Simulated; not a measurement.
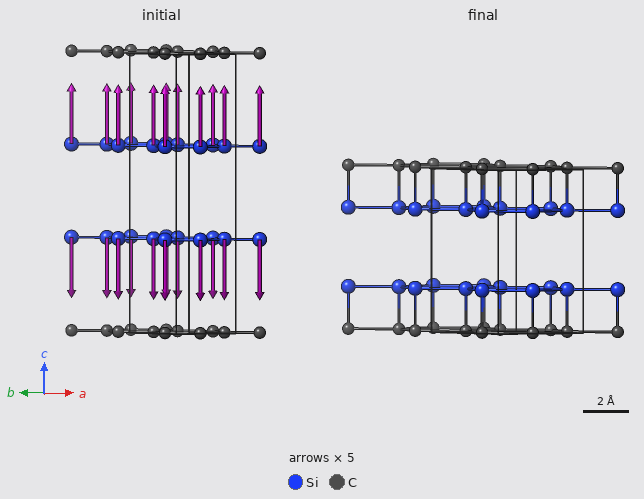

The structure of crystalline Si₂C (a generated structure, set up in P6/mmm) (coarse preliminary run) before (left) and after (right) a relaxation, at one scale. The purple arrows give the displacements (the part carried along by the change of the cell is left out), magnified 5 times.

The picture is a ball-and-stick view of the cell of the calculation, repeated 2 × 3 × 1 with one cell outlined, seen from a free direction.

Computed with an electronic-structure code, DFT PBE, scalar-relativistic, plane waves, PAW. Settings: plane-wave cutoff 420 eV; k-point mesh 6 × 6 × 2; occupations gaussian; smearing width 0.1 eV; no spin polarisation; cell and atoms relaxed; force threshold 0.04 eV/Å; at most 70 steps.

**What changed between the two?**

The largest moves relative to the cell, 0.55 Å, are those of Si atoms. C stays in place. The volume changes by +20.0 %, with a = b 2.816 → 4.030 Å (+43.1 %), c 12.586 → 7.373 Å (−41.4 %). Near-neighbour distances that change, for instance: C–Si 4.195 → 1.906 Å, Si–Si 2.816 → 4.030 Å, C–C 1.626 → 2.327 Å, Si–Si 1.626 → 2.327 Å. New near contacts form: C–Si (4.20 → 1.91 Å). The space group stays P6/mmm (No. 191). The energy falls by 35.802 eV per cell of the calculation in 25 accepted moves (27 points after the start). Largest force component: 0.021 eV/Å at the start, 0.016 eV/Å at the end. Pressure: 164.58 GPa at the start and −0.02 GPa at the end. At 2 points the geometry stayed and the basis and grid were re-selected for the new cell (energy shift of 0.766 eV per cell of the calculation at most each time). The run took 57 s on 1 thread of Arm Neoverse V1, with other jobs on the host, peak memory 0.34 GiB.

Limits of the set-up: the k-point mesh may be coarse for a cell with partly filled bands.
